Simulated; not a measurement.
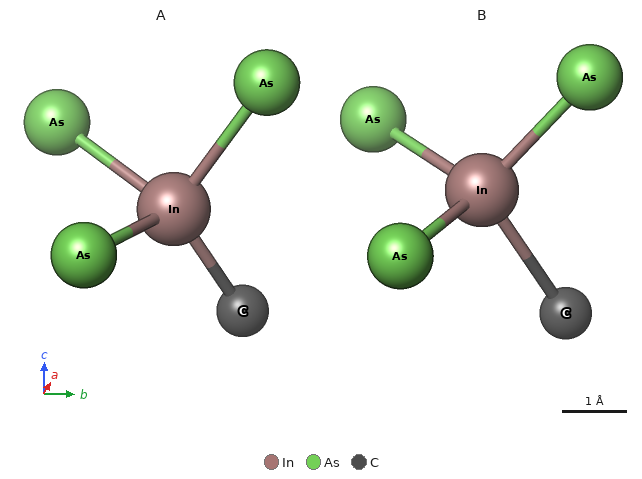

Two geometries of a defect cell of composition In32As31C (cell charge +1), drawn at one scale. One is the start of a relaxation, the other its converged end. Style: ball-and-stick. Shown: the atoms within 4.2 Å of the atom that moves most (axes of the cell of the calculation (origin shifted)), from a free direction.

Method: DFT, PBEsol, PAW, plane waves. Settings: plane-wave cutoff 420 eV; k-point mesh 1 × 1 × 1; mesh shifted by (0.25, 0.25, 0.25); collinear spin; atoms relaxed in a fixed cell; force threshold 0.03 eV/Å; at most 80 steps.

Q: Which geometry has the lower energy?

A: Structure A is the relaxed one. The largest move is that of an In atom, 0.42 Å along [−1 1 −1]. Largest moves by element: In 0.42 Å, As 0.13 Å, C 0.05 Å. The cell stays as it was. Among the contacts that change: C–In 2.699 → 2.230 Å, As–In 2.615 → 2.687 Å, As–In 2.652 → 2.700 Å. Bond angles that change, for instance: As–In–As 109.6° → 101.0°, As–In–C 109.4° → 116.9°. The energy falls by 2.151 eV per cell of the calculation in 5 geometry steps. Largest force component: 1.2 eV/Å at the start, 0.0029 eV/Å at the end. The run took 11 s on 1 × NVIDIA GB200 with 8 threads of Arm Neoverse-V2, peak memory 2.4 GiB.

Limits of the set-up: the cell is charged, on a uniform background, and energies carry no finite-size correction.
